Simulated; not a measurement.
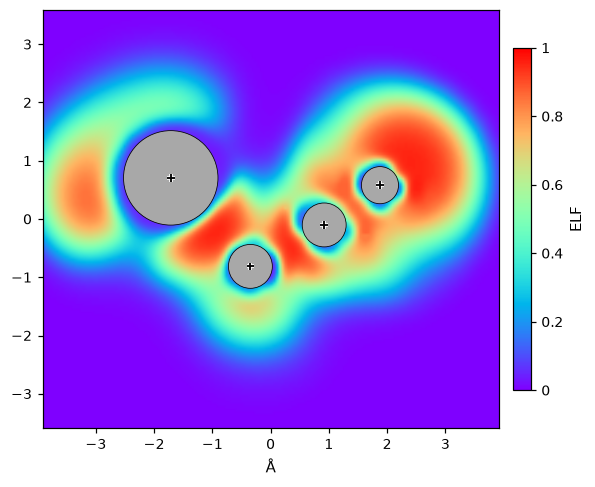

The ELF on a plane through atoms (crosses mark nuclei in the plane; grey discs cover the cores).

All numbers below come from isolated molecule in a Gaussian basis; Kohn-Sham density functional theory, functional PBE0.

Candidates:
A. AlFGeHSb (SMILES [F][Al]1[GeH]=[Sb]1)
B. C2H9AlSe (SMILES [CH3][AlH-]([CH3])[SeH2+])
C. C2H3AlN (SMILES N#C[CH2][AlH]) (doublet)

### Which candidate gave the map?

Candidate C: C2H3AlN on the plane of atoms C1, C2 and Al3, which holds C, Al and N. C–N (1.18 Å): the ELF peaks at about 0.85 between the atoms; a short, multiple covalent bond. C–C (1.45 Å): the ELF peaks at about 0.95 between the atoms (localised, covalent bonding).

Time and hardware: 3 timed runs behind this (inputs of 5 to 13 atoms) took 9.6 to 14 s of wall time each, on 1 to 2 threads of Arm Neoverse V1 or Arm Neoverse V2. The hosts were shared with other jobs. The program was a development build.
